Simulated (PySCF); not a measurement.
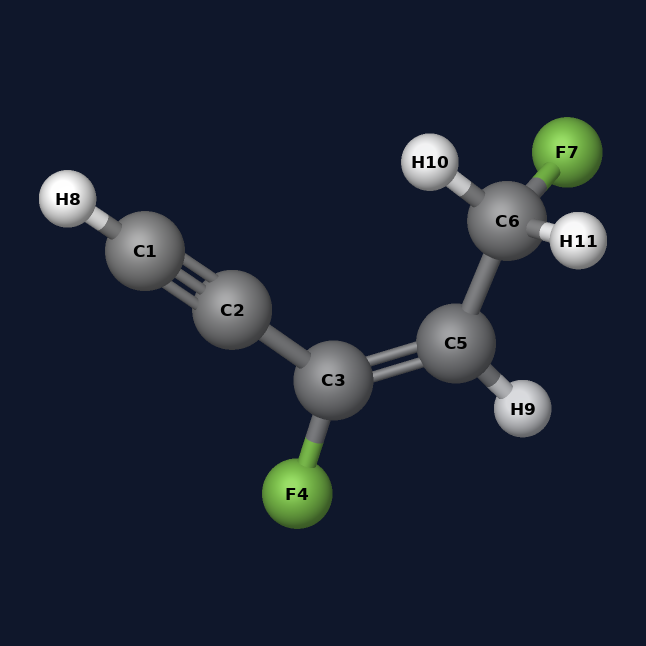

Computed geometry: PBE0-D3(BJ)/def2-SVP optimisation. No frequency run is at hand to confirm it as a minimum. Level of theory: delta-SCF UKS B3LYP, pcX-2 on the ionised atom, pcseg-1 elsewhere, spin-free X2C (PySCF 2.14.0).

Give the core-electron binding energies (to vacuum) of C1 1s, C2 1s, C3 1s, F4 1s, C5 1s, C6 1s, F7 1s.

| atom | level | binding energy (eV) |
| --- | --- | --- |
| C1 | 1s | 291.2 |
| C2 | 1s | 291.6 |
| C3 | 1s | 294.0 |
| F4 | 1s | 693.0 |
| C5 | 1s | 291.0 |
| C6 | 1s | 293.5 |
| F7 | 1s | 692.1 |

Cost: the PySCF run behind this (11 atoms in its input) took 50 s on one thread of Arm Neoverse V2, with a peak memory of 0.61 GiB. The host was shared with other jobs.
